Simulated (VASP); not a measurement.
# Zr on the Cu site in a supercell of Cu, part 2 of 4

Wanted: what Zr on the Cu site costs in Cu and how the lattice relaxes round it.

VASP 6.6.1, plane waves and PAW; the level of theory is named at each step.

So far. Step 2 (The host at zero pressure): The run ended after 3 ionic steps, 0.008 eV below its first step, once forces and stress met EDIFFG = -0.02.

### 3. The supercell without the defect

Level of this step: PBEsol; plane waves and PAW (Cu) (VASP).

System of this step: Cu. Symmetry: Fm-3m, No. 225, cubic system. Conventional cell: a = 3.564 Å, b = 3.564 Å, c = 3.564 Å, α = 90.00°, β = 90.00°, γ = 90.00°. Nearest to Cu lie 12 Cu at 2.52 Å.

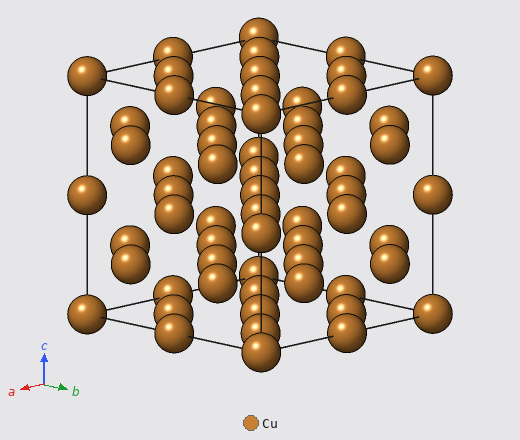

The cell of this step (copper orange). Some periodic images of atoms are drawn too.

The same cell, mesh and cutoff without the defect give the energy to subtract and, in a gapped host, the band edges to count from, so that most errors cancel.

Input file INCAR:

```
SYSTEM = Cu
PREC = Normal
ENCUT = 300
EDIFF = 1E-05
NELM = 120
ISMEAR = 1
SIGMA = 0.2
LREAL = Auto
ALGO = Fast
GGA = PS
NBANDS = 204
LASPH = .TRUE.
LORBIT = 11
LWAVE = .FALSE.
LCHARG = .FALSE.
KPAR = 4
```

Input file POSCAR:

```
Cu
1.0
    7.1271071780      0.0000000000      0.0000000000
    0.0000000000      7.1271071780      0.0000000000
    0.0000000000      0.0000000000      7.1271071780
Cu
32
Direct
    0.5000000000      0.0000000000      0.0000000000
    0.7500000000      0.2500000000      0.0000000000
    0.7500000000      0.0000000000      0.2500000000
    0.0000000000      0.0000000000      0.0000000000
    0.2500000000      0.2500000000      0.0000000000
    0.5000000000      0.5000000000      0.0000000000
    0.7500000000      0.7500000000      0.0000000000
    0.2500000000      0.0000000000      0.2500000000
    0.5000000000      0.2500000000      0.2500000000
    0.7500000000      0.5000000000      0.2500000000
    0.5000000000      0.0000000000      0.5000000000
    0.7500000000      0.2500000000      0.5000000000
    0.7500000000      0.0000000000      0.7500000000
    0.0000000000      0.5000000000      0.0000000000
    0.2500000000      0.7500000000      0.0000000000
    0.0000000000      0.2500000000      0.2500000000
    0.2500000000      0.5000000000      0.2500000000
    0.5000000000      0.7500000000      0.2500000000
    0.0000000000      0.0000000000      0.5000000000
    0.2500000000      0.2500000000      0.5000000000
    0.5000000000      0.5000000000      0.5000000000
    0.7500000000      0.7500000000      0.5000000000
    0.2500000000      0.0000000000      0.7500000000
    0.5000000000      0.2500000000      0.7500000000
    0.7500000000      0.5000000000      0.7500000000
    0.0000000000      0.7500000000      0.2500000000
    0.0000000000      0.5000000000      0.5000000000
    0.2500000000      0.7500000000      0.5000000000
    0.0000000000      0.2500000000      0.7500000000
    0.2500000000      0.5000000000      0.7500000000
    0.5000000000      0.7500000000      0.7500000000
    0.0000000000      0.7500000000      0.7500000000
```

Input file KPOINTS:

```
Automatic mesh
0
Monkhorst-Pack
5 5 5
0 0 0
```

The projector-augmented-wave data sets are Cu (PBE family, release 64).

Started as:

```bash
$ mpirun -np 4 vasp_std
```

Log:

```text
[banner, memory and clock lines left out]
running    4 mpi-ranks, on    1 nodes
 distrk:  each k-point on    1 cores,    4 groups
 distr:  one band on    1 cores,    1 groups

 POSCAR found type information on POSCAR Cu
 POSCAR found :  1 types and      32 ions
 [... a notice as in an earlier step ...]

 LDA part: xc-table for (Slater+PW92), standard interpolation
 POSCAR, INCAR and KPOINTS ok, starting setup
 FFT: planning ... GRIDC
 FFT: planning ... GRID_SOFT
 FFT: planning ... GRID
 WAVECAR not read
 entering main loop
       N       E                     dE             d eps       ncg     rms          rms(c)
DAV:   1     0.316457479200E+04    0.31646E+04   -0.97062E+04  4080   0.202E+03
DAV:   2     0.364458354234E+03   -0.28001E+04   -0.27285E+04  4080   0.499E+02
DAV:   3    -0.141197799951E+03   -0.50566E+03   -0.46406E+03  4080   0.245E+02
DAV:   4    -0.172339641674E+03   -0.31142E+02   -0.30090E+02  4328   0.849E+01
DAV:   5    -0.173062497401E+03   -0.72286E+00   -0.72001E+00  4536   0.147E+01    0.476E+01
RMM:   6    -0.147612694287E+03    0.25450E+02   -0.37212E+02  4216   0.111E+02    0.229E+01
RMM:   7    -0.137775425139E+03    0.98373E+01   -0.74952E+01  4173   0.531E+01    0.425E+00
RMM:   8    -0.137863469864E+03   -0.88045E-01   -0.52921E+00  4374   0.474E+00    0.550E-01
RMM:   9    -0.137863532953E+03   -0.63089E-04   -0.33239E-01  4495   0.301E+00    0.247E-01
RMM:  10    -0.137867328426E+03   -0.37955E-02   -0.63736E-02  4671   0.711E-01    0.245E-01
RMM:  11    -0.137867207347E+03    0.12108E-03   -0.10973E-02  5150   0.330E-01    0.192E-02
RMM:  12    -0.137867515309E+03   -0.30796E-03   -0.30317E-03  4660   0.117E-01    0.132E-02
RMM:  13    -0.137867549687E+03   -0.34378E-04   -0.37949E-04  3835   0.650E-02    0.303E-02
RMM:  14    -0.137867537622E+03    0.12064E-04   -0.13606E-04  3891   0.515E-02    0.219E-03
RMM:  15    -0.137867539831E+03   -0.22089E-05   -0.23399E-05  2632   0.119E-02
   1 F= -.13786754E+03 E0= -.13786517E+03  d E =-.711829E-02
```

It took 88 s on 4 MPI ranks of Intel Xeon Platinum 8259CL at 2.50GHz (Skylake/Cascade Lake), shared host; peak memory 1.3 GiB; 5.8 min of CPU time.

From OUTCAR (step 3):

```text
  LATTYP: Found a simple cubic cell.
 ALAT       =     7.1271071780

The static configuration has the point symmetry O_h .

 Found     10 irreducible k-points:

   k-points           NKPTS =     10   k-points in BZ     NKDIM =     10   number of bands    NBANDS=    204

   dimension x,y,z NGX =    30 NGY =   30 NGZ =   30
   dimension x,y,z NGXF=    60 NGYF=   60 NGZF=   60

   ENCUT  =  300.0 eV  22.05 Ry    4.70 a.u.  10.07 10.07 10.07*2*pi/ulx,y,z

   NELECT =     352.0000    total number of electrons

 E-fermi :   7.8608

 k-point     1 :       0.0000    0.0000    0.0000
  band No.  band energies     occupation
    ...
    179       7.6463      2.06222
    180       7.6463      2.06222
    181       7.6463      2.06220
    182       7.6463      2.06220
    183       7.6463      2.06220
    184       9.3637     -0.00000
    185       9.3637     -0.00000
    186       9.3637     -0.00000
    187      11.8965      0.00000
    188      11.8966      0.00000
    ...

 k-point     2 :       0.2000    0.0000    0.0000
  band No.  band energies     occupation
    ...
    175       7.0857      2.00000
    176       7.6253      2.07019
    177       7.6253      2.07019
    178       7.6253      2.07019
    179       7.6253      2.07018
    180       8.5130     -0.00004
    181       8.5130     -0.00004
    182       8.5130     -0.00004
    183       8.5130     -0.00004
    184       8.6566     -0.00000
    ...

  Total       -5.5396131     -5.5396131     -5.5396131      0.0000000      0.0000000      0.0000000
  in kB      -24.5160300    -24.5160300    -24.5160300      0.0000000      0.0000000      0.0000000
  external PRESSURE =     -24.5160300 kB  Pullay stress =       0.0000000 kB

  energy-cutoff  :      300.00
  volume of cell :      362.03
      direct lattice vectors                 reciprocal lattice vectors
     7.127107178  0.000000000  0.000000000     0.140309381  0.000000000  0.000000000
     0.000000000  7.127107178  0.000000000     0.000000000  0.140309381  0.000000000
     0.000000000  0.000000000  7.127107178     0.000000000  0.000000000  0.140309381

 POSITION                                       TOTAL-FORCE (eV/Angst)
 -----------------------------------------------------------------------------------
      3.56355      0.00000      0.00000        -0.000000      0.000000     -0.000000
      5.34533      1.78178      0.00000        -0.000000     -0.000000      0.000000
      5.34533      0.00000      1.78178        -0.000000      0.000000     -0.000000
      0.00000      0.00000      0.00000        -0.000000      0.000000      0.000000
      1.78178      1.78178      0.00000        -0.000000      0.000000      0.000000
      3.56355      3.56355      0.00000         0.000000     -0.000000      0.000000
      5.34533      5.34533      0.00000         0.000000     -0.000000     -0.000000
      1.78178      0.00000      1.78178        -0.000000     -0.000000      0.000000
      3.56355      1.78178      1.78178        -0.000000     -0.000000      0.000000
      5.34533      3.56355      1.78178         0.000000     -0.000000     -0.000000
      3.56355      0.00000      3.56355        -0.000000     -0.000000     -0.000000
      5.34533      1.78178      3.56355        -0.000000      0.000000     -0.000000
      5.34533      0.00000      5.34533        -0.000000     -0.000000      0.000000
      0.00000      3.56355      0.00000        -0.000000     -0.000000      0.000000
      1.78178      5.34533      0.00000         0.000000      0.000000      0.000000
      0.00000      1.78178      1.78178         0.000000     -0.000000      0.000000
      1.78178      3.56355      1.78178        -0.000000      0.000000      0.000000
      3.56355      5.34533      1.78178         0.000000      0.000000     -0.000000
      0.00000      0.00000      3.56355        -0.000000     -0.000000     -0.000000
      1.78178      1.78178      3.56355        -0.000000     -0.000000     -0.000000
      3.56355      3.56355      3.56355         0.000000     -0.000000      0.000000
      5.34533      5.34533      3.56355         0.000000      0.000000     -0.000000
      1.78178      0.00000      5.34533         0.000000      0.000000     -0.000000
      3.56355      1.78178      5.34533         0.000000     -0.000000     -0.000000
      5.34533      3.56355      5.34533        -0.000000     -0.000000     -0.000000
      0.00000      5.34533      1.78178         0.000000      0.000000      0.000000
      0.00000      3.56355      3.56355         0.000000      0.000000     -0.000000
      1.78178      5.34533      3.56355         0.000000      0.000000     -0.000000
      0.00000      1.78178      5.34533        -0.000000      0.000000      0.000000
      1.78178      3.56355      5.34533         0.000000      0.000000      0.000000
      3.56355      5.34533      5.34533        -0.000000      0.000000      0.000000
      0.00000      5.34533      5.34533         0.000000      0.000000      0.000000
 -----------------------------------------------------------------------------------
    total drift:                                0.000000      0.000000      0.000000

  FREE ENERGIE OF THE ION-ELECTRON SYSTEM (eV)
  ---------------------------------------------------
  free  energy   TOTEN  =      -137.8675398312 eV

  energy  without entropy=     -137.8604215404  energy(sigma->0) =     -137.86516707

 total charge
# of ion       s       p       d       tot
------------------------------------------
    1        0.465   0.418   9.173  10.056
    2        0.465   0.418   9.173  10.056
    3        0.465   0.418   9.173  10.056
    4        0.465   0.418   9.173  10.056
    5        0.465   0.418   9.173  10.056
    6        0.465   0.418   9.173  10.056
    7        0.465   0.418   9.173  10.056
    8        0.465   0.418   9.173  10.056
    9        0.465   0.418   9.173  10.056
   10        0.465   0.418   9.173  10.056
   11        0.465   0.418   9.173  10.056
   12        0.465   0.418   9.173  10.056
   13        0.465   0.418   9.173  10.056
   14        0.465   0.418   9.173  10.056
   15        0.465   0.418   9.173  10.056
   16        0.465   0.418   9.173  10.056
   17        0.465   0.418   9.173  10.056
   18        0.465   0.418   9.173  10.056
   19        0.465   0.418   9.173  10.056
   20        0.465   0.418   9.173  10.056
   21        0.465   0.418   9.173  10.056
   22        0.465   0.418   9.173  10.056
   23        0.465   0.418   9.173  10.056
   24        0.465   0.418   9.173  10.056
   25        0.465   0.418   9.173  10.056
   26        0.465   0.418   9.173  10.056
   27        0.465   0.418   9.173  10.056
   28        0.465   0.418   9.173  10.056
   29        0.465   0.418   9.173  10.056
   30        0.465   0.418   9.173  10.056
   31        0.465   0.418   9.173  10.056
   32        0.465   0.418   9.173  10.056
--------------------------------------------------
tot         14.877  13.373 293.526 321.777

[... 1 part as in an earlier step ...]

[... 7 further parts left out ...]
```

This step gave:

```
electronic cycles       : 15
electrons               : 352
free energy (TOTEN)     : -137.8675 eV
energy at zero smearing : -137.8652 eV
Fermi energy            : 7.861 eV
```

At this cutoff and mesh the cell shows a pressure of -2.5 GPa, where the relaxation had removed it: an error of the smaller basis, which host and defect cells share.

The host is treated as a metal, as its relaxation found a gap under 0.3 eV or none, and only the neutral defect is run.

(Part 2 of 4 ends here.)

[Lines on the potential files, build, host, timing and source positions are cut from VASP's logs without a mark.]

[Logs are printed without paths, hosts, clocks, repeated set-up lines and the standing remarks that a program may print on its own settings, such as how far it seeks lower states.]

[Hosts, paths, dates, database ids (printed as entryN), source tags and the programs' standing remarks are cut or masked in the printed files.]

[Runs that stopped without an error message from VASP are left out.]

[In band tables of VASP the shares of atoms and orbitals are scaled to a sum of 1 inside the atoms' spheres.]
